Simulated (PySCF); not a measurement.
## Electronic structure of C4H2FNOS (SMILES O=Cc1sncc1F) in real space

```xyz
10

O    -2.6935    0.8781    0.6545
C    -1.9184    0.1233    0.1293
C    -0.4732    0.2478    0.1749
S     0.3708    1.5122    0.9976
N     1.8349    0.9623    0.5918
C     1.7815   -0.1278   -0.1340
C     0.4810   -0.5774   -0.4001
F     0.1915   -1.6617   -1.1173
H    -2.2553   -0.7577   -0.4497
H     2.6896   -0.5945   -0.4694
```

Geometry: GFN2-xTB.

The calculation used PySCF 2.14.0, PBE0/pcSseg-1, SCF density, gas phase, non-relativistic.

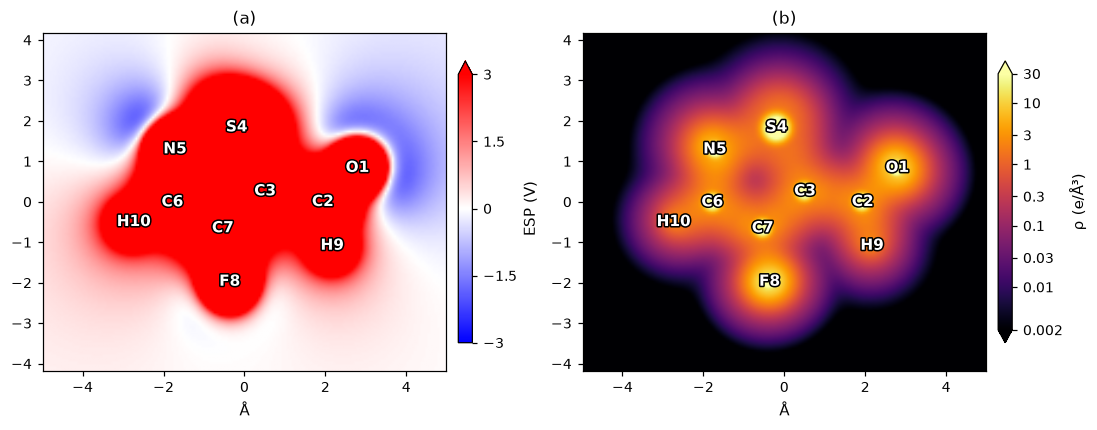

Figure 1. (a) molecular electrostatic potential; (b) total electron density on the molecular plane.

**Read the bonding off the picture.**

The section cuts through O, C, S, N, F and H sites. C–O (1.20 Å): ρ at the midpoint is about 3.3 e/Å³. C–N (1.31 Å): ρ at the midpoint is about 2.6 e/Å³. C–F (1.33 Å): the density is about 2.4 e/Å³ at the midpoint. C–C (1.39 Å): the density is about 2.1 e/Å³ at the midpoint. S–N (1.62 Å): the density is about 1.7 e/Å³ at the midpoint. In this plane, outside the dense part of the molecule, the potential is most negative (−1.8 V) near O1.

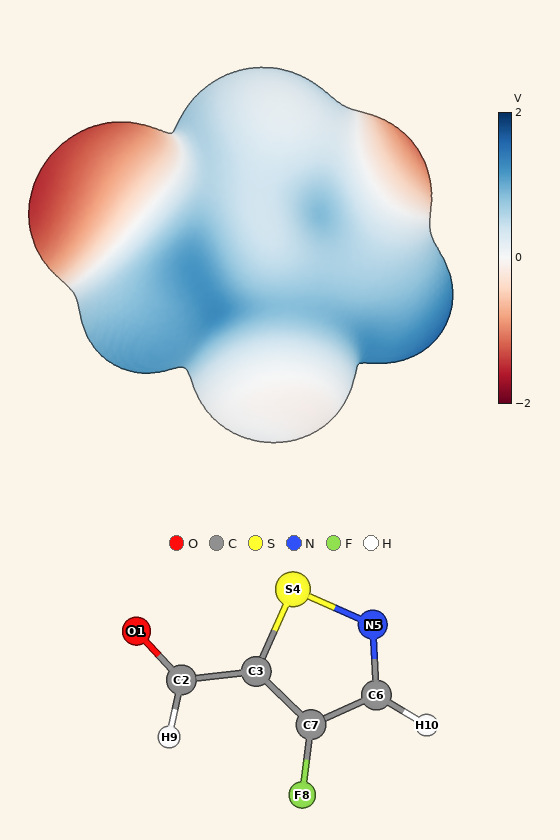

Figure 2. The molecular electrostatic potential painted on the density surface at 0.002 e/bohr³, seen at a tilt; red is negative and blue positive. The bare structure is drawn below in the same view.

**Describe the electrostatic potential map.**

The most negative region (about −1.4 V, or −32 kcal/mol for a unit charge) lies over O1, the most positive (about +1.5 V, or +35 kcal/mol for a unit charge) over H10. O1 is a likely acceptor of a hydrogen bond.

The PBE0/pcSseg-1 NMR shielding run behind this (10 atoms in its input) took 31 s of wall time on one thread of Arm Neoverse N1, with a peak memory of 0.71 GiB. The host was shared with other jobs, which can slow a run.
